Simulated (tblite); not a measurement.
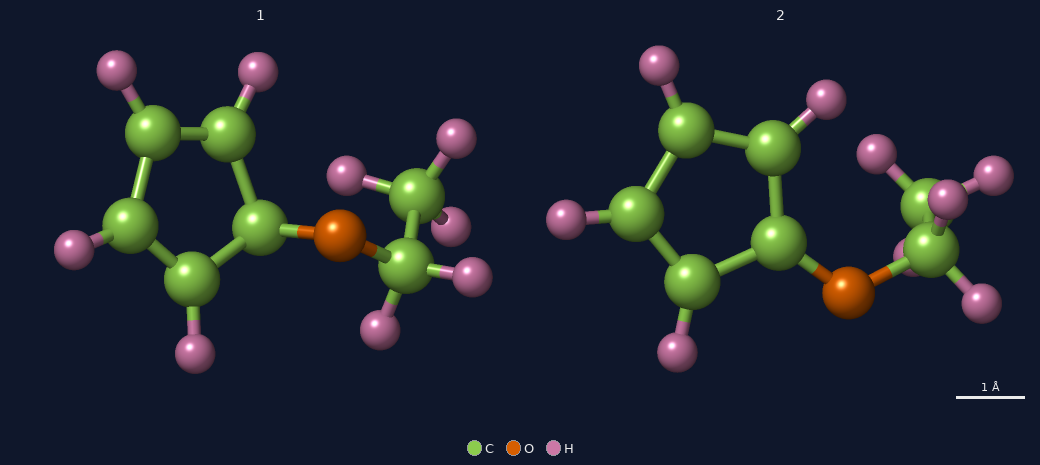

Two geometries of C$_{7}$H$_{9}$O (multiplicity 2), drawn at one scale. One is the start of a relaxation, the other its converged end. A ball-and-stick model, seen at a tilt.

Method: GFN2-xTB geometry optimisation, gas phase in tblite 0.8.0. 

> Which of the two is the end point?

Structure 2 is the relaxed one. Over 177 geometry steps the energy falls by 2.488 eV. The atom that moves furthest after the best rigid fit is an H atom (1.71 Å). By element the largest moves are H 1.71 Å, O 1.06 Å, C 0.71 Å. Near-neighbour distances that change, for instance: C–O 1.414 → 1.333 Å, C–C 1.482 → 1.422 Å, C–C 1.326 → 1.369 Å, C–H 1.109 → 1.074 Å. Bond angles that change, for instance: O–C–C 105.5° → 130.3°, O–C–C 104.1° → 121.4°, C–O–C 106.3° → 118.9°. Groups turn about C–O by about 140°.

Cost: the GFN2-xTB geometry optimisation behind this (17 atoms in its input) took 1.2 s of wall time on one thread of Arm Neoverse V1, with a peak memory of 0.18 GiB. The host was shared with other jobs.
